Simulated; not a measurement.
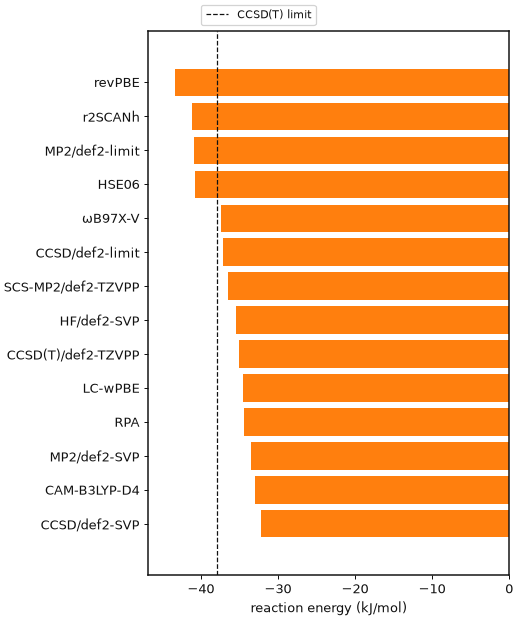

Electronic reaction energy of BSiNH₅F (B[SiH](N)F) + HCl (Cl) → BSiH₃ClF (B[SiH](F)Cl) + NH₃ (N) (SMILES in brackets) at several levels (functionals in def2-TZVPP unless a basis is named), isolated molecules at PBE0-D4 triple-zeta geometries, minima by their frequencies, no zero-point or thermal terms. The line is frozen-core CCSD(T) at the basis limit (MP2 extrapolated from triple and quadruple zeta, plus CCSD(T) less MP2 in a smaller set). RPA holds a correlation term that converges slowly with the basis, so part of the distance to the limit is basis error. No dispersion term is added to revPBE, r2SCANh, HSE06 and LC-wPBE. The distance of SCS-MP2/def2-TZVPP, HF/def2-SVP, CCSD(T)/def2-TZVPP, MP2/def2-SVP and CCSD/def2-SVP to the limit includes basis error.

What range do the values span, the line included?

Answer. From −43.3 kJ/mol (revPBE) to −32.2 kJ/mol (CCSD/def2-SVP).

Give the values.

Answer.
| level | kJ/mol | less CCSD(T) limit |
| --- | --- | --- |
| revPBE | −43.3 | −5.5 |
| r2SCANh | −41.1 | −3.2 |
| MP2/def2-limit | −40.9 | −3.0 |
| HSE06 | −40.8 | −2.9 |
| ωB97X-V | −37.4 | 0.4 |
| CCSD/def2-limit | −37.1 | 0.8 |
| SCS-MP2/def2-TZVPP | −36.5 | 1.4 |
| HF/def2-SVP | −35.4 | 2.5 |
| CCSD(T)/def2-TZVPP | −35.0 | 2.8 |
| LC-wPBE | −34.6 | 3.3 |
| RPA | −34.4 | 3.5 |
| MP2/def2-SVP | −33.5 | 4.4 |
| CAM-B3LYP-D4 | −32.9 | 4.9 |
| CCSD/def2-SVP | −32.2 | 5.7 |
| CCSD(T) limit | −37.9 | 0.0 |
